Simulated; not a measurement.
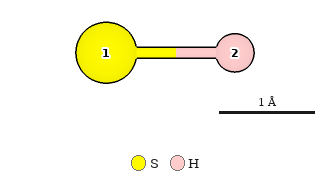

*The structure (ball-and-stick view, seen on its broad side; atoms are numbered from 1 in the order of the input).*

Bond lengths as drawn: H–S 1.35 Å.

**HS: frequency calculation**

- system: HS, multiplicity 2, SMILES [SH]
- method: MP2/aug-cc-pVDZ, UHF

The geometry was optimised with MP2/aug-cc-pVDZ. Figures and captions count atoms from 1; the log counts them from 0 in places.

### Input file
```yaml
crystal:
  periodic: [false, false, false]
  atoms:
    - {symbol: S, position_ang: [0.577938, -0.188914, 0.297197]}
    - {symbol: H, position_ang: [-0.577938, 0.188914, -0.297197]}
basis:
  gaussian: {orbitals: aug-cc-pVDZ}
magnetization: {spin_polarized: true, initial_magnetization: 1}
correlation: {method: mp2}
phonons: {temperatures: {t_min: 298.15, t_max: 298.15, t_step: 1}}
```

Hardware: 1 thread of Arm Neoverse V1, 24 GiB of memory available, shared host.

Launch command:
```bash
dft run molecule.yaml --threads 1 --pin off --max-ram 3480MiB --events-out events.jsonl --progress --plain --runs-dir runs
```

### Log
```
Functional definition: HF
  name "HF"
  exchange = exact_x
  correlation = 0
these checks for a lower state are left out or cut short: cluster_reference
386 factors; integrals over basis functions are off by at most 4.2e-4 eV
mean field evaluation 1: about -10832.2844 eV, gradient 5.9e0 eV
mean field evaluation 2: about -10832.2844 eV, gradient 5.9e0 eV
mean field evaluation 4: about -10832.6321 eV, gradient 6.5e-1 eV
mean field evaluation 8: about -10832.6381 eV, gradient 2.2e-6 eV
mean field evaluation 16: about -10832.6234 eV, gradient 1.4e0 eV
mean field -10832.63806276 eV, -398.0921061807 hartree, gradient 2.1e-6 eV, S^2 0.760949; 2 other end points of the search recorded, 0 dependent functions left out
5 core orbitals not correlated: weight in the atoms' cores, before any rotation towards them, 1.000 or more for the frozen orbitals, at most 0.000 for the correlated occupied ones
reference -10832.63806276 eV, -398.0921061807 hartree; 4, 3 occupied and 27, 28 virtual orbitals, 386 factors
second order -3.27322719 eV of doubles, -0.00000000 eV of singles
the calculation of the forces begins
these checks for a lower state are left out or cut short: starts, cluster_reference, orbital_swaps, neighbouring_geometries, increment
386 factors; integrals over basis functions are off by at most 4.2e-4 eV
mean field -10832.63806210 eV, -398.0921061564 hartree, gradient 2.8e-6 eV, S^2 0.760949; 0 other end points of the search recorded, 0 dependent functions left out
[... from here on the field's lines of each further geometry are left out, up to the last ...]
5 core orbitals not correlated: weight in the atoms' cores, before any rotation towards them, 1.000 or more for the frozen orbitals, at most 0.000 for the correlated occupied ones
reference -10832.63869358 eV, -398.0921293627 hartree; 4, 3 occupied and 27, 28 virtual orbitals, 386 factors
second order -3.27250946 eV of doubles, -0.00000000 eV of singles
the calculation of the forces begins
these checks for a lower state are left out or cut short: starts, cluster_reference, orbital_swaps, neighbouring_geometries, increment
386 factors; integrals over basis functions are off by at most 4.2e-4 eV
mean field -10832.63726080 eV, -398.0920767091 hartree, gradient 1.9e-6 eV, S^2 0.760951; 0 other end points of the search recorded, 0 dependent functions left out
5 core orbitals not correlated: weight in the atoms' cores, before any rotation towards them, 1.000 or more for the frozen orbitals, at most 0.000 for the correlated occupied ones
reference -10832.63726080 eV, -398.0920767091 hartree; 4, 3 occupied and 27, 28 virtual orbitals, 386 factors
second order -3.27394699 eV of doubles, -0.00000000 eV of singles
the calculation of the forces begins
Total energy: -10835.91128995 eV, -398.2123950612 hartree
Atom 0 at     0.577938    -0.188914     0.297197 Å, force     0.000685    -0.000224     0.000352 eV/Å
Atom 1 at    -0.577938     0.188914    -0.297197 Å, force    -0.000685     0.000224    -0.000352 eV/Å
Dipole moment:    -0.148012     0.048382    -0.076113 e Å
Vibrations: 2743.40 cm⁻¹, zero-point energy 0.170069 eV
Checks for a lower state left out: cluster_reference
```

### Key numbers

```tsv
quantity	value
outcome	converged
total energy	−398.212395 hartree
SCF energy	−398.092106 hartree
MP2 energy	−398.212395 hartree
correlation energy	−0.120289 hartree
basis functions	36
largest force	0.001 eV/Å
⟨S²⟩	0.761
SCF solution under orbital rotations	stable
zero-point energy	0.006250 hartree
wavenumbers, lowest and highest	2743 cm⁻¹
wall time	4.5 s
peak memory	0.085 GiB
```
